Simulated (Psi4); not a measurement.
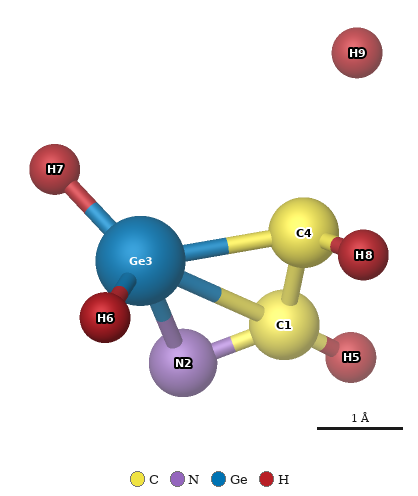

The structure as given in the input (ball-and-stick view, seen at a tilt; atoms are numbered from 1 in the order of the input). Sticks mark near contacts.

## Single-point calculation, with input and output: C2H5GeN (part 1 of 2)

System: C2H5GeN.
Method: CAM-B3LYP/def2-SVP, UKS (Psi4 1.11).

Log
```
=> Loading Basis Set <=

    Name: DEF2-SVP
    Role: ORBITAL
    Keyword: BASIS

         ---------------------------------------------------------
                                   SCF
                              UHF Reference
                        1 Threads,   1525 MiB Core
         ---------------------------------------------------------

  ==> Geometry <==

    Molecular point group: c1
    Full point group: C1

    Geometry (in Angstrom), charge = 0, multiplicity = 1:

       Center              X                  Y                   Z               Mass
    ------------   -----------------  -----------------  -----------------  -----------------
         C           -0.761955127609    -0.799410966706    -1.255810725049    12.000000000000
         N            0.460744872391    -0.432210966706    -1.322210725049    14.003074004430
         GE           0.328744872391     0.310889033294     0.432289274951    73.921177761000
         C           -1.460555127609    -0.446810966706     0.037789274951    12.000000000000
         H           -1.250755127609    -1.329210966706    -2.084110725049     1.007825032230
         H            0.481344872391     1.839389033294     0.503389274951     1.007825032230
         H            1.200844872391    -0.376710966706     1.495989274951     1.007825032230
         H           -2.295655127609     0.247689033294    -0.073710725049     1.007825032230
         H           -2.187008127609    -2.340164966706     1.325252274951     1.007825032230

  Running in c1 symmetry.

  Rotational constants: A =      0.31355  B =      0.15704  C =      0.11545 [cm^-1]
  Rotational constants: A =   9400.07980  B =   4707.86690  C =   3461.18697 [MHz]
  Nuclear repulsion =  257.584315835219968

  Charge       = 0
  Multiplicity = 1
  Electrons    = 56
  Nalpha       = 28
  Nbeta        = 28

  ==> Algorithm <==

  SCF Algorithm Type is DF.
  DIIS enabled.
  MOM disabled.
  Fractional occupation disabled.
  Guess Type is SAD.
  Energy threshold   = 1.00e-06
  Density threshold  = 1.00e-06
  Integral threshold = 1.00e-12

  ==> Primary Basis <==

  Basis Set: DEF2-SVP
    Blend: DEF2-SVP
    Number of shells: 45
    Number of basis functions: 99
    Number of Cartesian functions: 105
    Spherical Harmonics?: true
    Max angular momentum: 2

   => Loading Basis Set <=

    Name: (DEF2-SVP AUX)
    Role: JKFIT
    Keyword: DF_BASIS_SCF

  ==> Integral Setup <==

  DFHelper Memory: AOs need 0.047 GiB; user supplied 1.118 GiB.
  SCF_SUBTYPE=INCORE selected. In-core MEM_DF algorithm will be used.
  Using in-core AOs.

  ==> MemDFJK: Density-Fitted J/K Matrices <==

    J tasked:                   Yes
    K tasked:                   Yes
    wK tasked:                   No
    Memory [MiB]:              1144
    Algorithm:                 Core
    Schwarz Cutoff:           1E-12
    Mask sparsity (%):       1.2448
    Fitting Condition:        1E-10

   => Auxiliary Basis Set <=

  Basis Set: (DEF2-SVP AUX)
    Blend: DEF2-UNIVERSAL-JKFIT
    Number of shells: 165
    Number of basis functions: 583
    Number of Cartesian functions: 742
    Spherical Harmonics?: true
    Max angular momentum: 5

  Minimum eigenvalue in the overlap matrix is 3.9847241972E-03.
  Reciprocal condition number of the overlap matrix is 7.2445555331E-04.
    Using symmetric orthogonalization.

  ==> Pre-Iterations <==

  SCF Guess: Superposition of Atomic Densities via on-the-fly atomic UHF (no occupation information).

   -------------------------
    Irrep   Nso     Nmo
   -------------------------
     A         99      99
   -------------------------
    Total      99      99
   -------------------------

  ==> Iterations <==

                           Total Energy        Delta E     RMS |[F,P]|

   @DF-UHF iter SAD: -2203.41243462939474   -2.20341e+03   0.00000e+00
  Mixing beta HOMO/LUMO orbitals (28,29)
   @DF-UHF iter   1: -2206.61488843118377   -3.20245e+00   2.13754e-02 DIIS/ADIIS
   @DF-UHF iter   2: -2206.91228400483715   -2.97396e-01   1.90795e-02 DIIS/ADIIS
   @DF-UHF iter   3: -2207.18235827850867   -2.70074e-01   1.31739e-02 DIIS/ADIIS
   @DF-UHF iter   4: -2207.76651557624155   -5.84157e-01   2.75428e-03 DIIS/ADIIS
   @DF-UHF iter   5: -2207.81783088654220   -5.13153e-02   1.15743e-03 DIIS/ADIIS
   @DF-UHF iter   6: -2207.84054994555208   -2.27191e-02   6.96362e-04 DIIS/ADIIS
   @DF-UHF iter   7: -2207.85497005634898   -1.44201e-02   7.16491e-04 DIIS/ADIIS
   @DF-UHF iter   8: -2207.85659283675932   -1.62278e-03   7.18578e-04 DIIS/ADIIS
   @DF-UHF iter   9: -2207.84668566694609    9.90717e-03   6.74146e-04 DIIS/ADIIS
   @DF-UHF iter  10: -2207.83075120688454    1.59345e-02   5.64895e-04 DIIS/ADIIS
   @DF-UHF iter  11: -2207.83523457919000   -4.48337e-03   3.85408e-04 DIIS/ADIIS
   @DF-UHF iter  12: -2207.84163784592511   -6.40327e-03   2.93064e-04 DIIS/ADIIS
   @DF-UHF iter  13: -2207.84000841956140    1.62943e-03   1.09933e-04 DIIS/ADIIS
   @DF-UHF iter  14: -2207.84032250850350   -3.14089e-04   8.77298e-05 DIIS
   @DF-UHF iter  15: -2207.84076540966134   -4.42901e-04   7.09287e-05 DIIS
   @DF-UHF iter  16: -2207.84077841237013   -1.30027e-05   2.79163e-05 DIIS
   @DF-UHF iter  17: -2207.84081599857200   -3.75862e-05   1.18958e-05 DIIS
   @DF-UHF iter  18: -2207.84082052195072   -4.52338e-06   7.46958e-06 DIIS
   @DF-UHF iter  19: -2207.84082180857649   -1.28663e-06   3.33948e-06 DIIS
   @DF-UHF iter  20: -2207.84082222660800   -4.18032e-07   2.83600e-06 DIIS
   @DF-UHF iter  21: -2207.84082241359920   -1.86991e-07   2.08235e-06 DIIS
   @DF-UHF iter  22: -2207.84082260783271   -1.94234e-07   1.83365e-06 DIIS
   @DF-UHF iter  23: -2207.84082286225794   -2.54425e-07   1.67858e-06 DIIS
   @DF-UHF iter  24: -2207.84082322426320   -3.62005e-07   1.51036e-06 DIIS
   @DF-UHF iter  25: -2207.84082394939560   -7.25132e-07   1.14293e-06 DIIS
   @DF-UHF iter  26: -2207.84082444747810   -4.98082e-07   8.01836e-07 DIIS
  Energy and wave function converged.

    Negative totally symmetric eigenvalue detected: -0.191781
    Wavefunction unstable!
    Lowest UHF->UHF stability eigenvalues:
       A -0.191781

    Rotating orbitals by 0.5 * pi / 2 radians along unstable eigenvector.
    Running SCF again with the rotated orbitals.
   @DF-UHF iter  27: -2207.73285322970878   -2.20773e+03   2.77475e-03 DIIS/ADIIS
   @DF-UHF iter  28: -2207.88498591427742   -1.52133e-01   1.23592e-03 DIIS/ADIIS
   @DF-UHF iter  29: -2207.90772596209626   -2.27400e-02   5.01252e-04 DIIS/ADIIS
   @DF-UHF iter  30: -2207.91193770171367   -4.21174e-03   1.68811e-04 DIIS/ADIIS
   @DF-UHF iter  31: -2207.91243184529003   -4.94144e-04   1.03805e-04 DIIS/ADIIS
   @DF-UHF iter  32: -2207.91260589687317   -1.74052e-04   6.48843e-05 DIIS
   @DF-UHF iter  33: -2207.91277003220966   -1.64135e-04   4.99690e-05 DIIS
   @DF-UHF iter  34: -2207.91290106561064   -1.31033e-04   3.71939e-05 DIIS
   @DF-UHF iter  35: -2207.91301282790118   -1.11762e-04   1.72665e-05 DIIS
   @DF-UHF iter  36: -2207.91303125645891   -1.84286e-05   5.86727e-06 DIIS
   @DF-UHF iter  37: -2207.91303233017743   -1.07372e-06   2.67444e-06 DIIS
   @DF-UHF iter  38: -2207.91303255963885   -2.29461e-07   1.50701e-06 DIIS
   @DF-UHF iter  39: -2207.91303263888585   -7.92470e-08   9.37577e-07 DIIS
    Wavefunction stable under totally symmetric rotations.
    Lowest totally symmetric eigenvalue: 0.087401
    Lowest UHF->UHF stability eigenvalues:
       A 0.087401

    Stability analysis over.

  ==> Post-Iterations <==

   @Spin Contamination Metric:   1.057702671E+00
   @S^2 Expected:                0.000000000E+00
   @S^2 Observed:                1.057702671E+00
   @S   Expected:                0.000000000E+00
   @S   Observed:                0.000000000E+00

    Orbital Energies [Eh]
    ---------------------

    Alpha Occupied:

       1A   -405.219033     2A    -52.146080     3A    -46.247674
       4A    -46.246966     5A    -46.246673     6A    -15.560996
       7A    -11.283702     8A    -11.270321     9A     -7.204584
      10A     -5.183158    11A     -5.182537    12A     -5.181843
      13A     -1.659984    14A     -1.656782    15A     -1.656320
      16A     -1.654239    17A     -1.653631    18A     -1.225783
      19A     -0.956921    20A     -0.784917    21A     -0.669189
      22A     -0.636763    23A     -0.568403    24A     -0.550319
      25A     -0.469526    26A     -0.443874    27A     -0.420839
      28A     -0.391949

    Alpha Virtual:

      29A      0.085946    30A      0.120255    31A      0.160896
      32A      0.176118    33A      0.204056    34A      0.221286
      35A      0.233136    36A      0.244203    37A      0.298622
      38A      0.414312    39A      0.431955    40A      0.442840
      41A      0.526888    42A      0.541087    43A      0.553055
      44A      0.611476    45A      0.623468    46A      0.635069
      47A      0.682214    48A      0.721186    49A      0.757751
      50A      0.776194    51A      0.819624    52A      0.832319
      53A      0.881653    54A      0.889625    55A      0.908547
      56A      0.925630    57A      0.952352    58A      1.009488
      59A      1.094062    60A      1.134171    61A      1.135803
      62A      1.155598    63A      1.291657    64A      1.360751
      65A      1.526914    66A      1.632241    67A      1.724396
      68A      1.738261    69A      1.743460    70A      1.802178
      71A      1.816985    72A      1.850379    73A      1.898013
      74A      1.917321    75A      1.957652    76A      1.970049
      77A      2.069473    78A      2.105934    79A      2.131421
      80A      2.193196    81A      2.234274    82A      2.261272
      83A      2.341705    84A      2.464908    85A      2.521931
      86A      2.630481    87A      2.692551    88A      2.736736
      89A      2.803272    90A      2.818742    91A      2.921326
      92A      3.009664    93A      3.033609    94A      3.070140
      95A      3.101020    96A      3.133269    97A      3.229748
      98A      3.504049    99A      3.510760

    Beta Occupied:

       1A   -405.219403     2A    -52.146152     3A    -46.247815
       4A    -46.246895     5A    -46.246748     6A    -15.543317
       7A    -11.295651     8A    -11.245058     9A     -7.205216
      10A     -5.183996    11A     -5.182817    12A     -5.181866
      13A     -1.659640    14A     -1.656805    15A     -1.656249
      16A     -1.654099    17A     -1.653181    18A     -1.198845
      19A     -0.891914    20A     -0.790440    21A     -0.662073
      22A     -0.628646    23A     -0.542356    24A     -0.513110
      25A     -0.485735    26A     -0.436784    27A     -0.413583
      28A     -0.383966

    Beta Virtual:

      29A      0.088066    30A      0.126599    31A      0.156469
      32A      0.171649    33A      0.210227    34A      0.224153
      35A      0.240410    36A      0.286060    37A      0.305858
      38A      0.422922    39A      0.430818    40A      0.442452
      41A      0.523086    42A      0.548924    43A      0.565310
      44A      0.587779    45A      0.622802    46A      0.632535
      47A      0.662128    48A      0.686973    49A      0.731291
      50A      0.756286    51A      0.820294    52A      0.843671
      53A      0.884301    54A      0.902089    55A      0.924117
      56A      0.936226    57A      0.972187    58A      1.021502
      59A      1.098069    60A      1.138510    61A      1.155727
      62A      1.206197    63A      1.299519    64A      1.379130
      65A      1.528724    66A      1.613198    67A      1.622500
      68A      1.642301    69A      1.727398    70A      1.782327
      71A      1.816314    72A      1.850160    73A      1.892946
      74A      1.900294    75A      1.955972    76A      1.970870
      77A      2.071376    78A      2.114440    79A      2.141778
      80A      2.205950    81A      2.233416    82A      2.290565
      83A      2.346852    84A      2.501436    85A      2.550946
      86A      2.643813    87A      2.721578    88A      2.753917
      89A      2.811329    90A      2.825019    91A      2.921173
      92A      3.015043    93A      3.036432    94A      3.090355
      95A      3.102946    96A      3.147110    97A      3.243181
      98A      3.511912    99A      3.517707

    Final Occupation by Irrep:
              A
    DOCC [    28 ]
    SOCC [     0 ]
    NA   [    28 ]
    NB   [    28 ]

  @DF-UHF Final Energy: -2207.91303263888585

   => Energetics <=

    Nuclear Repulsion Energy =            257.5843158352199680
    One-Electron Energy =               -3586.4495738388050086
    Two-Electron Energy =                1120.9522253646991885
    Total Energy =                      -2207.9130326388858521

  UHF NO Occupations:
  HONO-2 :   26  A 1.9972557
  HONO-1 :   27  A 1.9269762
  HONO-0 :   28  A 1.3147396
  LUNO+0 :   29  A 0.6852604
  LUNO+1 :   30  A 0.0730238
  LUNO+2 :   31  A 0.0027443
  LUNO+3 :   32  A 0.0021829

Computation Completed

Properties will be evaluated at   0.000000,   0.000000,   0.000000 [a0]

Properties computed using the SCF density matrix

 Multipole Moments:

 ------------------------------------------------------------------------------------
     Multipole            Electronic (a.u.)      Nuclear  (a.u.)        Total (a.u.)
 ------------------------------------------------------------------------------------

 L = 1.  Multiply by 2.5417464519 to convert [e a0] to [Debye]
 Dipole X            :          6.4210443           -6.8809466           -0.4599023
 Dipole Y            :          5.1062813           -4.7495774            0.3567039
 Dipole Z            :          3.5078357           -2.9546579            0.5531778
 Magnitude           :                                                    0.8029655

 ------------------------------------------------------------------------------------

	total time  =          9 seconds =       0.15 minutes

   => Loading Basis Set <=

    Name: DEF2-SVP
    Role: ORBITAL
    Keyword: BASIS

         ---------------------------------------------------------
                                   SCF
                              UKS Reference
                        1 Threads,   1525 MiB Core
         ---------------------------------------------------------

  ==> Geometry <==

    Molecular point group: c1
    Full point group: C1

    Geometry (in Angstrom), charge = 0, multiplicity = 1:
```

The Psi4 run behind this (9 atoms in its input) took 24 s (wall time) on one thread of Intel Xeon Platinum 8259CL (Skylake/Cascade Lake). The host was shared with other jobs.
